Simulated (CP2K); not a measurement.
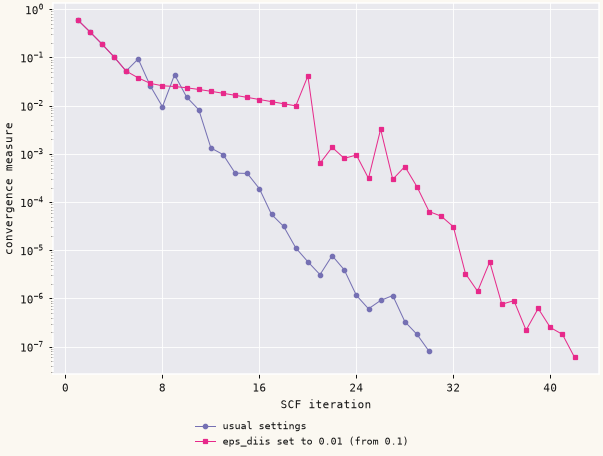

Two SCF runs that differ in one setting.
- system: BH₂S₂ (SMILES S[B]S), multiplicity 2
- method: UHF PM6 (CP2K)

**Which runs converged, and in how many iterations?**

“usual settings” converged in 30 iterations. “eps_diis set to 0.01 (from 0.1)” converged in 42 iterations. CP2K mixes the density linearly, with weight alpha, until the error falls below EPS_DIIS, and only then turns to DIIS. That happens at step 6 with the usual settings and at step 20 in the changed run. Both end at the same energy within 1 meV.

Time and hardware: of two timed runs behind this, the shorter needed 0.88 s of wall time and the longer 0.96 s, on one thread of Intel Xeon 6975P-C (Granite Rapids). Shared hosts.
